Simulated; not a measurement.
# CH5OSi (charge -1): single point in a Gaussian basis, by script

A script is to give a single point in a Gaussian basis; the system is CH5OSi (charge -1). SMILES: CO[SiH2-].

Program: an electronic-structure code through its Python package. Level of theory: PBE/pcseg-2. These are calculated values, not measurements.

## Step 1: The system

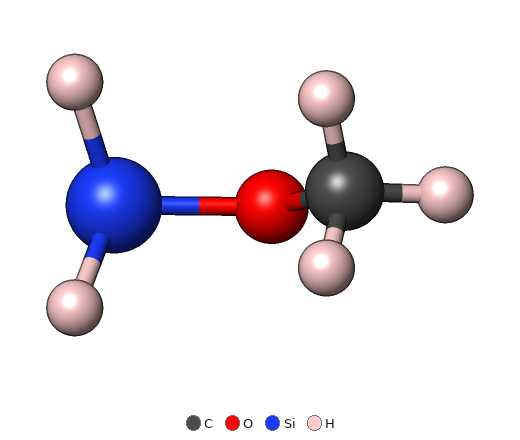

The starting structure, viewed from a chosen angle; carbon dark grey, oxygen red, silicon blue, hydrogen pink.

The script holds or builds the structure itself.

## Step 2: The code

energy_ch5osi.py

```python
"""Electronic structure of the CH5OSi(-) molecule."""

import dft as az
from ase import Atoms

BASIS = "pcseg-2"
FUNCTIONAL = "pbe"
NET_CHARGE = -1


def main() -> None:
    atoms = Atoms(["C", "O", "Si", "H", "H", "H", "H", "H"], positions=[
        (1.0444, 0.0913, -0.1036),
        (0.0461, -0.8036, -0.5691),
        (-1.5336, -0.5274, -0.1228),
        (0.8684, 1.109, -0.4705),
        (1.1027, 0.0874, 0.9909),
        (2.0105, -0.2446, -0.4933),
        (-1.9254, 0.8249, -0.5899),
        (-1.6131, -0.537, 1.3584),
    ])
    molecule = az.Crystal.molecule_from_ase(atoms)

    calculation = (
        molecule.calculation()
        .basis(gaussian=BASIS)
        .functional(FUNCTIONAL)
        .charge(NET_CHARGE)
    )
    done = calculation.run()
    rep = done.report

    print("reference energy %16.6f eV" % rep["reference_energy_ev"])
    print("total energy     %16.6f eV" % rep["free_energy_ev"])
    print("occupied orbitals outside the frozen core (up, down):", rep["n_occupied"], " frozen:", rep["n_frozen"], " virtual:", rep["n_virtual"])


if __name__ == "__main__":
    main()
```

## Step 3: Running it

On the command line:

```
$ python energy_ch5osi.py
```

Output:

```text
reference energy    -11036.816097 eV
total energy        -11036.816097 eV
occupied orbitals outside the frozen core (up, down): [17, 17]  frozen: 0  virtual: [147, 147]
```

Wall time 3.4 s (1 thread of Arm Neoverse V2, shared host); peak memory 0.23 GiB.

Lines on the test bed's own set-up are left out of the output.

## Step 4: Size and end state of the run

From the engine's report, whether the script printed it or not:

```
             item         value
SCF cycles in all            17
         orbitals           164
total energy (eV)  -11036.81610
```

## Step 5: The command-line twin

Run from a file, the same calculation prints its log.

input.yaml

```yaml
crystal:
  periodic: [false, false, false]
  atoms:
    - { symbol: C, position_ang: [1.0444, 0.0913, -0.1036] }
    - { symbol: O, position_ang: [0.0461, -0.8036, -0.5691] }
    - { symbol: Si, position_ang: [-1.5336, -0.5274, -0.1228] }
    - { symbol: H, position_ang: [0.8684, 1.109, -0.4705] }
    - { symbol: H, position_ang: [1.1027, 0.0874, 0.9909] }
    - { symbol: H, position_ang: [2.0105, -0.2446, -0.4933] }
    - { symbol: H, position_ang: [-1.9254, 0.8249, -0.5899] }
    - { symbol: H, position_ang: [-1.6131, -0.537, 1.3584] }
basis:
  gaussian: { orbitals: pcseg-2 }
hamiltonian:
  xc: pbe
total_charge: -1.0
```

On the command line:

```
$ dft run input.yaml --threads 1 --pin off --max-ram 4096MiB --backend cpu --events-out ev --progress --plain --runs-dir out
```

Output:

```text
Warning: RAYON_NUM_THREADS=1 ignored (pool sized by the plan → 1); use --threads N
Engine: dft, aarch64-unknown-linux-gnu
Functional definition: PBE
  parameter kappa = 0.804
  parameter beta = 0.06672455060314922
  exchange = pbe_x(kappa = kappa, mu = beta*pi^2/3)
  correlation = pbe_c(beta = beta)
832 factors; their error is unknown
mean field evaluation 1: about -11034.1466 eV, gradient 3.0e1 eV
mean field evaluation 2: about -11033.0567 eV, gradient 3.5e1 eV
mean field evaluation 4: about -11036.8486 eV, gradient 2.9e0 eV
mean field evaluation 8: about -11036.8645 eV, gradient 3.1e-2 eV
mean field evaluation 16: about -11036.8161 eV, gradient 4.2e-5 eV
mean field -11036.81605396 eV, -405.5955089606 hartree, gradient 4.2e-5 eV, S^2 0.000000; 0 other end points of the search recorded, 0 dependent functions left out
reference -11036.81609746 eV, -405.5955105592 hartree; 17, 17 occupied and 147, 147 virtual orbitals, 832 factors
Total energy: -11036.81609746 eV, -405.5955105592 hartree
```

It took 3 s on 1 thread of Arm Neoverse V2, shared host; peak memory 0.16 GiB.

Script and command line differ by 0.000 meV in the energy.

## Step 6: Summary of results

```
    quantity           value
total energy  -11036.8161 eV
```

What this shows: The run converged in 17 cycles with 164 orbitals. Caveats:
- The geometry is a force-field or estimated start, not a minimum of this method, and the basis set is short of its limit.
- Anions want diffuse functions, which this basis lacks.
